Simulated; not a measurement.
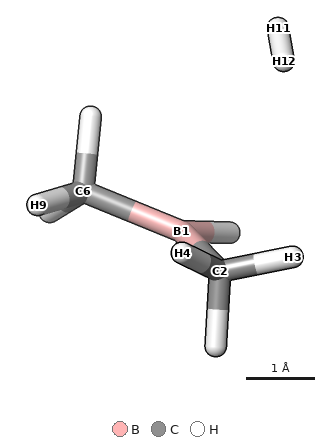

Fig. 1: The input geometry (stick view, seen at a tilt; atoms are numbered from 1 in the order of the input). Bond lengths as drawn: B–C 1.57 Å, B–H 1.20 Å, C–H 1.10 Å and H–H 0.74 Å.

**C2H9B: nudged elastic band**

System: C2H9B.
Method: RKS B3LYP-D4/6-31G*.

It belongs to a series of runs on one base structure; here: band between the two ends. Figures and captions count atoms from 1; the log counts them from 0 in places.

## Input
```yaml
crystal:
  periodic: [false, false, false]
  atoms:
    - { symbol: B, position_ang: [0.107418, 0.333566, 0.242953] }
    - { symbol: C, position_ang: [0.124334, 0.420491, 1.808646] }
    - { symbol: H, position_ang: [-0.731508, -0.07415, 2.283542] }
    - { symbol: H, position_ang: [1.052426, 0.078911, 2.281437] }
    - { symbol: H, position_ang: [0.014775, 1.490715, 2.059218] }
    - { symbol: C, position_ang: [1.396657, 0.163071, -0.633776] }
    - { symbol: H, position_ang: [1.38962, -0.873362, -1.012912] }
    - { symbol: H, position_ang: [1.387385, 0.794471, -1.531334] }
    - { symbol: H, position_ang: [2.343727, 0.305041, -0.100736] }
    - { symbol: H, position_ang: [-0.952622, 0.42057, -0.320497] }
    - { symbol: H, position_ang: [-0.563286, -2.962397, 0.321774] }
    - { symbol: H, position_ang: [-0.444627, -2.669027, 0.993785] }
basis:
  gaussian: { orbitals: "6-31G*" }
hamiltonian:
  xc: b3lyp
  dispersion: d4
neb:
  order_check: false
  images: 5
  f_tol: 0.05
  max_iterations: 60
  final_atoms:
    - { symbol: B, position_ang: [-0.12558354, -0.42356421, -0.73491608] }
    - { symbol: C, position_ang: [0.00512505, -0.22036607, 2.45946636] }
    - { symbol: H, position_ang: [-0.49010806, -0.21983408, 3.43504916] }
    - { symbol: H, position_ang: [1.08711362, -0.30556753, 2.59492582] }
    - { symbol: H, position_ang: [-0.22566891, 0.71309508, 1.93798256] }
    - { symbol: C, position_ang: [1.38230746, -0.03890679, -0.85602137] }
    - { symbol: H, position_ang: [2.07314381, -0.75853269, -0.40342366] }
    - { symbol: H, position_ang: [1.59559631, -0.05705414, -1.94160411] }
    - { symbol: H, position_ang: [1.62767139, 0.97284219, -0.5160805] }
    - { symbol: H, position_ang: [-0.98374027, 0.41153228, -0.77193657] }
    - { symbol: H, position_ang: [-0.46460401, -1.57239117, -0.68856142] }
    - { symbol: H, position_ang: [-0.35695385, -1.07335286, 1.87721982] }
  initial_path:
    images:
      - { positions_ang: [[0.107418, 0.333566, 0.242953], [0.124334, 0.420491, 1.808646], [-0.731508, -0.07415, 2.283542], [1.052426, 0.078911, 2.281437], [0.014775, 1.490715, 2.059218], [1.396657, 0.163071, -0.633776], [1.38962, -0.873362, -1.012912], [1.387385, 0.794471, -1.531334], [2.343727, 0.305041, -0.100736], [-0.952622, 0.42057, -0.320497], [-0.563286, -2.962397, 0.321774], [-0.444627, -2.669027, 0.993785]] }
      - { positions_ang: [[0.07138512, 0.22245623, 0.16218256], [0.08255875, 0.27824683, 1.8559743], [-0.82085071, -0.15618368, 2.29567148], [0.95798168, -0.18599698, 2.29392416], [0.08561351, 1.3316923, 2.14766454], [1.39278403, 0.11133405, -0.68888944], [1.49921769, -0.92776824, -0.9995193], [1.34054802, 0.70251799, -1.61250499], [2.28002132, 0.38560926, -0.13562411], [-0.97877435, 0.27988675, -0.4118419], [-0.43770144, -2.44262837, 0.36976684], [-0.34848464, -2.17126613, 1.11529586]] }
      - { positions_ang: [[0.03535225, 0.11134646, 0.08141212], [0.04078351, 0.13600266, 1.9033026], [-0.91019342, -0.23821737, 2.30780096], [0.86353736, -0.45090496, 2.30641133], [0.15645202, 1.1726696, 2.23611107], [1.38891106, 0.05959709, -0.74400289], [1.60881539, -0.98217447, -0.9861266], [1.29371104, 0.61056497, -1.69367598], [2.21631565, 0.46617751, -0.17051222], [-1.00492671, 0.1392035, -0.50318681], [-0.31211687, -1.92285974, 0.41775969], [-0.25234227, -1.67350526, 1.23680673]] }
      - { positions_ang: [[-0.00068063, 0.00023669, 0.00064168], [-0.00099174, -0.00624151, 1.9506309], [-0.99953613, -0.32025105, 2.31993044], [0.76909305, -0.71581294, 2.31889849], [0.22729053, 1.0136469, 2.32455761], [1.38503809, 0.00786014, -0.79911633], [1.71841308, -1.03658071, -0.9727339], [1.24687405, 0.51861196, -1.77484698], [2.15260997, 0.54674577, -0.20540032], [-1.03107906, -0.00147974, -0.59453171], [-0.18653231, -1.40309112, 0.46575253], [-0.15619991, -1.17574439, 1.35831759]] }
      - { positions_ang: [[-0.04231493, -0.14103027, -0.24454424], [0.00104719, -0.07761636, 2.12024272], [-0.82972678, -0.28677873, 2.69163668], [0.8750999, -0.57906447, 2.4109076], [0.07630405, 0.91346296, 2.19569926], [1.38412788, -0.00772884, -0.81808468], [1.83665666, -0.94389804, -0.78296382], [1.36311481, 0.32672326, -1.83043269], [1.97763045, 0.68877791, -0.30896038], [-1.01529946, 0.13619093, -0.65366666], [-0.27922288, -1.45952447, 0.08098121], [-0.22311789, -1.14161388, 1.531285]] }
      - { positions_ang: [[-0.08394924, -0.28229724, -0.48973016], [0.00308612, -0.14899121, 2.28985454], [-0.65991742, -0.25330641, 3.06334292], [0.98110676, -0.442316, 2.50291671], [-0.07468243, 0.81327902, 2.06684091], [1.38321767, -0.02331782, -0.83705303], [1.95490023, -0.85121537, -0.59319374], [1.47935556, 0.13483456, -1.8860184], [1.80265092, 0.83081005, -0.41252044], [-0.99951987, 0.27386161, -0.71280162], [-0.37191344, -1.51595782, -0.3037901], [-0.29003587, -1.10748337, 1.70425241]] }
      - { positions_ang: [[-0.12558354, -0.42356421, -0.73491608], [0.00512505, -0.22036607, 2.45946636], [-0.49010806, -0.21983408, 3.43504916], [1.08711362, -0.30556753, 2.59492582], [-0.22566891, 0.71309508, 1.93798256], [1.38230746, -0.03890679, -0.85602137], [2.07314381, -0.75853269, -0.40342366], [1.59559631, -0.05705414, -1.94160411], [1.62767139, 0.97284219, -0.5160805], [-0.98374027, 0.41153228, -0.77193657], [-0.46460401, -1.57239117, -0.68856142], [-0.35695385, -1.07335286, 1.87721982]] }
```

Hardware: 1 thread of AMD EPYC (Zen 5), 32 GiB of memory available, shared host.

Run as:
```bash
dft run input.yaml --threads 1 --pin off --max-ram 2048MiB --backend cpu --events-out ev --progress --plain --runs-dir out
```

## The program's output
```
Engine: dft, x86_64-unknown-linux-gnu
Functional definition: B3LYP
  parameter a0 = 0.2
  parameter ax = 0.72
  parameter ac = 0.81
  exchange = (1 - a0 - ax)*slater_x + ax*b88_x + a0*exact_x
  correlation = (1 - ac)*vwn_rpa_c + ac*lyp_c
806 factors; integrals over basis functions are off by at most 4.5e-4 eV
mean field evaluation 1: about -2889.9689 eV, gradient 5.4e1 eV
mean field evaluation 2: about -2888.3045 eV, gradient 5.7e1 eV
mean field evaluation 4: about -2896.7739 eV, gradient 4.7e-1 eV
mean field evaluation 8: about -2896.7676 eV, gradient 1.1e-2 eV
mean field -2896.76764444 eV, -106.4542474336 hartree, gradient 2.4e-5 eV, S^2 0.000000; 0 other end points of the search recorded, 0 dependent functions left out
the calculation of the forces begins
reference -2896.76785274 eV, -106.4542550884 hartree; 13, 13 occupied and 50, 50 virtual orbitals, 806 factors
806 factors; integrals over basis functions are off by at most 4.9e-4 eV
mean field evaluation 16: about -2897.0546 eV, gradient 2.0e0 eV
mean field -2897.05871069 eV, -106.4649439208 hartree, gradient 2.9e-5 eV, S^2 0.000000; 0 other end points of the search recorded, 0 dependent functions left out
[... from here on the field's lines of each further geometry are left out, up to the last ...]
NEB iter   1: max|band force component| = 5.701e0 eV/Å  barrier→ = 3.4364 eV  barrier← = 3.7092 eV  Δτ_max = 0.2000 Å  (155 SCF iters)
NEB iter   2: max|band force component| = 2.947e0 eV/Å  barrier→ = 1.9708 eV  barrier← = 2.2436 eV  Δτ_max = 0.2000 Å  (126 SCF iters)
NEB iter   3: max|band force component| = 2.552e0 eV/Å  barrier→ = 1.5553 eV  barrier← = 1.8281 eV  Δτ_max = 0.2000 Å  (117 SCF iters)
NEB iter   4: max|band force component| = 1.040e0 eV/Å  barrier→ = 1.2773 eV  barrier← = 1.5500 eV  Δτ_max = 0.1742 Å  (121 SCF iters)
NEB iter   5: max|band force component| = 5.704e-1 eV/Å  barrier→ = 1.0956 eV  barrier← = 1.3684 eV  Δτ_max = 0.0787 Å  (114 SCF iters)
NEB iter   6: max|band force component| = 3.571e-1 eV/Å  barrier→ = 1.1115 eV  barrier← = 1.3843 eV  CI = image 3  Δτ_max = 0.1336 Å  (110 SCF iters)
NEB iter   7: max|band force component| = 2.106e-1 eV/Å  barrier→ = 1.0669 eV  barrier← = 1.3397 eV  CI = image 3  Δτ_max = 0.1980 Å  (107 SCF iters)
NEB iter   8: max|band force component| = 2.281e-1 eV/Å  barrier→ = 1.0427 eV  barrier← = 1.3155 eV  CI = image 3  Δτ_max = 0.1002 Å  (110 SCF iters)
NEB iter   9: max|band force component| = 2.031e-1 eV/Å  barrier→ = 1.0322 eV  barrier← = 1.3049 eV  CI = image 3  Δτ_max = 0.0997 Å  (107 SCF iters)
NEB iter  10: max|band force component| = 2.900e-1 eV/Å  barrier→ = 1.0249 eV  barrier← = 1.2976 eV  CI = image 3  Δτ_max = 0.0506 Å  (108 SCF iters)
NEB iter  11: max|band force component| = 3.989e-1 eV/Å  barrier→ = 1.0221 eV  barrier← = 1.2948 eV  CI = image 3  Δτ_max = 0.0250 Å  (113 SCF iters)
NEB iter  12: max|band force component| = 9.096e-2 eV/Å  barrier→ = 1.0209 eV  barrier← = 1.2937 eV  CI = image 3  Δτ_max = 0.0499 Å  (111 SCF iters)
the calculation of the forces begins
reference -2897.02319559 eV, -106.4636387651 hartree; 13, 13 occupied and 50, 50 virtual orbitals, 806 factors
806 factors; integrals over basis functions are off by at most 4.5e-4 eV
mean field evaluation 480: about -2885.8553 eV, gradient 6.1e1 eV
mean field -2895.71832078 eV, -106.4156855005 hartree, gradient 2.7e-5 eV, S^2 0.000000; 1 other end points of the search recorded, 0 dependent functions left out
the calculation of the forces begins
reference -2895.71851208 eV, -106.4156925303 hartree; 13, 13 occupied and 50, 50 virtual orbitals, 806 factors
NEB iter  13: max|band force component| = 2.080e-2 eV/Å  barrier→ = 1.0201 eV  barrier← = 1.2929 eV  CI = image 3  Δτ_max = 0.0000 Å  (220 SCF iters)
```

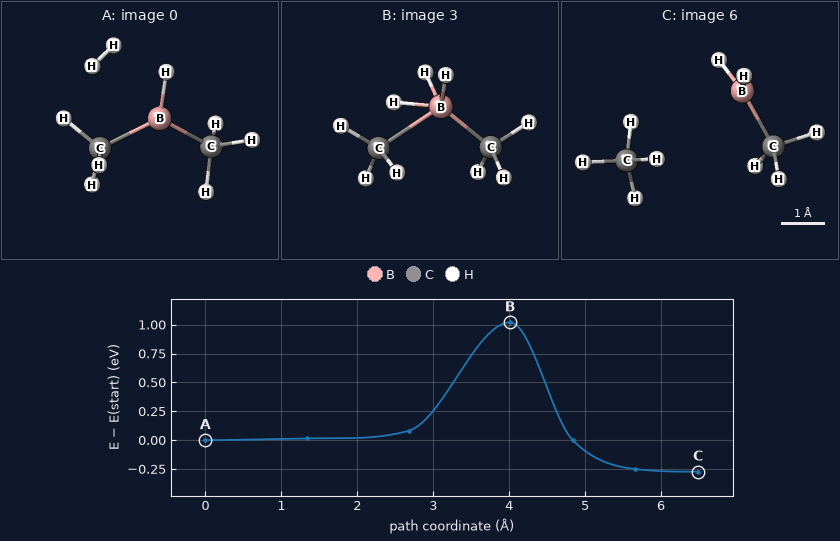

Fig. 2: Images of the last band (counted from 0; ball-and-stick, seen at a tilt) above the energy along the path; the line is a cubic interpolation that uses the forces. The highest image is number 3, 1.020 eV above the start and 1.293 eV above the end (the climbing image); the end lies 0.273 eV below the start. The path is 6.49 Å long. The band converged in 13 iterations.

```
Total energy: -2895.97532967 eV, -106.4251304029 hartree
Atom 0 at    -0.086172    -0.225015     0.106954 Å, force    -0.005123     0.002358     0.005250 eV/Å
Atom 1 at     0.106258    -0.155673     1.874639 Å, force    -0.007793    -0.003050    -0.007021 eV/Å
Atom 2 at    -0.789931    -0.275449     2.491675 Å, force     0.000766     0.001186    -0.000865 eV/Å
Atom 3 at     0.926223    -0.745627     2.298052 Å, force     0.000282    -0.000112     0.002469 eV/Å
Atom 4 at     0.399056     0.896115     1.915031 Å, force     0.003830    -0.000685     0.000233 eV/Å
Atom 5 at     1.331548    -0.020961    -0.598345 Å, force    -0.005414    -0.001060     0.001969 eV/Å
Atom 6 at     2.091841    -0.735123    -0.255853 Å, force     0.001749    -0.000170    -0.001556 eV/Å
Atom 7 at     1.261287    -0.117784    -1.688141 Å, force     0.001380     0.000292    -0.000506 eV/Å
Atom 8 at     1.721576     0.985096    -0.392246 Å, force     0.002131     0.000262     0.000007 eV/Å
Atom 9 at    -1.055499     0.432216    -0.136826 Å, force     0.000853    -0.000625    -0.000080 eV/Å
Atom 10 at    -0.491342    -1.429186    -0.123153 Å, force    -0.000440    -0.002731    -0.003198 eV/Å
Atom 11 at    -0.290546    -1.180710     0.900312 Å, force     0.007779     0.004334     0.003300 eV/Å
Dipole moment:     0.015472    -0.163496     0.286563 e Å
this run last wrote the band of iteration 13 to [file]
```

## The last band as extended XYZ (Å, eV, eV/Å)
```
12
Properties=species:S:1:pos:R:3:forces:R:3 image=0 energy=-2896.99526
B     0.1074    0.3336    0.2430    0.0075   0.0231  -0.0022
C     0.1243    0.4205    1.8086    0.0007  -0.0084  -0.0002
H    -0.7315   -0.0741    2.2835   -0.0050  -0.0027   0.0049
H     1.0524    0.0789    2.2814   -0.0002  -0.0014  -0.0014
H     0.0148    1.4907    2.0592   -0.0005   0.0053  -0.0004
C     1.3967    0.1631   -0.6338   -0.0039  -0.0042   0.0022
H     1.3896   -0.8734   -1.0129    0.0028  -0.0044  -0.0038
H     1.3874    0.7945   -1.5313   -0.0006   0.0010  -0.0023
H     2.3437    0.3050   -0.1007   -0.0005  -0.0012   0.0017
H    -0.9526    0.4206   -0.3205   -0.0012  -0.0076   0.0014
H    -0.5633   -2.9624    0.3218    0.0001  -0.0007  -0.0008
H    -0.4446   -2.6690    0.9938    0.0008   0.0013   0.0009
12
Properties=species:S:1:pos:R:3:forces:R:3 image=1 energy=-2896.97993
B     0.1024    0.3028    0.2861   -0.0027   0.0047  -0.0010
C     0.1851    0.3735    1.8527   -0.0017   0.0094   0.0012
H    -0.6341   -0.1684    2.3424    0.0025  -0.0030  -0.0011
H     1.1390    0.0508    2.2859    0.0037   0.0054   0.0006
H     0.0380    1.4297    2.1370   -0.0009  -0.0013   0.0024
C     1.3818    0.1063   -0.6042   -0.0001  -0.0022   0.0047
H     1.8162   -0.8829   -0.3896   -0.0009  -0.0029  -0.0025
H     1.2228    0.1775   -1.6843   -0.0006   0.0059  -0.0002
H     2.1650    0.8240   -0.3169    0.0043  -0.0019   0.0001
H    -0.9783    0.4393   -0.2242    0.0011  -0.0006  -0.0027
H    -0.7634   -2.5679    0.0006   -0.0027  -0.0059  -0.0003
H    -0.5501   -2.6567    0.7065   -0.0021  -0.0076  -0.0013
12
Properties=species:S:1:pos:R:3:forces:R:3 image=2 energy=-2896.91354
B     0.0713    0.1650    0.3095    0.0230   0.0808   0.0456
C     0.1527    0.1278    1.8821    0.0103   0.0309  -0.0003
H    -0.7823   -0.1530    2.3803    0.0004   0.0135  -0.0136
H     0.9709   -0.4826    2.2836    0.0041   0.0263  -0.0038
H     0.3571    1.1670    2.1894    0.0048   0.0351   0.0535
C     1.3569    0.0319   -0.5846    0.0081   0.0272   0.0233
H     2.1127   -0.6535   -0.1826    0.0016   0.0068  -0.0001
H     1.1714   -0.2099   -1.6364   -0.0141  -0.0035   0.0042
H     1.8202    1.0342   -0.5739    0.0239   0.0045  -0.0438
H    -0.9724    0.4746   -0.2012    0.0187   0.0213  -0.0017
H    -0.6140   -2.0689   -0.1044   -0.0325  -0.1007  -0.0019
H    -0.5202   -2.0047    0.6305   -0.0482  -0.1422  -0.0615
12
Properties=species:S:1:pos:R:3:forces:R:3 image=3 energy=-2895.97514
B    -0.0862   -0.2250    0.1070   -0.0051   0.0024   0.0053
C     0.1063   -0.1557    1.8746   -0.0078  -0.0031  -0.0070
H    -0.7899   -0.2754    2.4917    0.0008   0.0012  -0.0009
H     0.9262   -0.7456    2.2981    0.0003  -0.0001   0.0025
H     0.3991    0.8961    1.9150    0.0038  -0.0007   0.0002
C     1.3315   -0.0210   -0.5983   -0.0054  -0.0011   0.0020
H     2.0918   -0.7351   -0.2559    0.0017  -0.0002  -0.0016
H     1.2613   -0.1178   -1.6881    0.0014   0.0003  -0.0005
H     1.7216    0.9851   -0.3922    0.0021   0.0003   0.0000
H    -1.0555    0.4322   -0.1368    0.0009  -0.0006  -0.0001
H    -0.4913   -1.4292   -0.1232   -0.0004  -0.0027  -0.0032
H    -0.2905   -1.1807    0.9003    0.0078   0.0043   0.0033
12
Properties=species:S:1:pos:R:3:forces:R:3 image=4 energy=-2896.99603
B    -0.1538   -0.3711   -0.2876   -0.0680  -0.1093  -0.3572
C     0.0876   -0.2393    2.0843   -0.0152  -0.0910   0.1914
H    -0.7767   -0.2595    2.7471    0.0119   0.0124   0.2299
H     0.9749   -0.6812    2.5379    0.0283  -0.0005   0.2028
H     0.2997    0.7893    1.7926   -0.0489  -0.1224  -0.0876
C     1.3258   -0.0013   -0.6704    0.0060   0.0147  -0.0602
H     2.0756   -0.6975   -0.2737   -0.0325  -0.0022  -0.0306
H     1.3656   -0.1020   -1.7659    0.0917   0.0357  -0.0677
H     1.6377    1.0211   -0.4296   -0.0358   0.0099  -0.0088
H    -1.0419    0.4287   -0.2484    0.0324   0.0655  -0.0820
H    -0.4868   -1.5240   -0.3528   -0.0385  -0.0447  -0.2232
H    -0.1833   -0.9350    1.2586    0.0685   0.2319   0.2932
12
Properties=species:S:1:pos:R:3:forces:R:3 image=5 energy=-2897.24584
B    -0.1496   -0.4277   -0.5884   -0.0003  -0.0098  -0.0251
C     0.0563   -0.2296    2.3347   -0.0084  -0.0105   0.0298
H    -0.7260   -0.1858    3.0960    0.0093   0.0079   0.0408
H     1.0016   -0.5510    2.7786    0.0025   0.0057   0.0275
H     0.1804    0.7570    1.8834   -0.0061  -0.0066   0.0102
C     1.3409   -0.0108   -0.8055   -0.0074   0.0012  -0.0255
H     2.0673   -0.7059   -0.3694   -0.0013  -0.0040  -0.0113
H     1.4967   -0.0619   -1.8985    0.0213   0.0077  -0.0126
H     1.5872    1.0121   -0.5028   -0.0042   0.0000  -0.0048
H    -1.0291    0.3829   -0.5317    0.0027   0.0026  -0.0340
H    -0.4589   -1.5867   -0.5828   -0.0011   0.0047  -0.0281
H    -0.2425   -0.9646    1.5784   -0.0070   0.0012   0.0331
12
Properties=species:S:1:pos:R:3:forces:R:3 image=6 energy=-2897.26803
B    -0.1256   -0.4236   -0.7349    0.0024  -0.0042   0.0018
C     0.0051   -0.2204    2.4595    0.0109   0.0113   0.0138
H    -0.4901   -0.2198    3.4350    0.0117   0.0006  -0.0216
H     1.0871   -0.3056    2.5949   -0.0260   0.0034  -0.0034
H    -0.2257    0.7131    1.9380    0.0029  -0.0165   0.0098
C     1.3823   -0.0389   -0.8560    0.0012   0.0009   0.0020
H     2.0731   -0.7585   -0.4034    0.0004  -0.0007  -0.0012
H     1.5956   -0.0571   -1.9416    0.0002  -0.0003  -0.0002
H     1.6277    0.9728   -0.5161   -0.0009  -0.0001   0.0003
H    -0.9837    0.4115   -0.7719   -0.0025   0.0035  -0.0012
H    -0.4646   -1.5724   -0.6886   -0.0009   0.0005  -0.0009
H    -0.3570   -1.0734    1.8772    0.0007   0.0017   0.0009
```

## Key numbers

| quantity | value |
| --- | --- |
| outcome | converged |
| highest image above the start | 1.020 eV |
| highest image above the end | 1.293 eV |
| wall time | 66 s |
| peak memory | 0.14 GiB |

## Remarks

Whether the highest image is a saddle point, and of what order, was not checked.
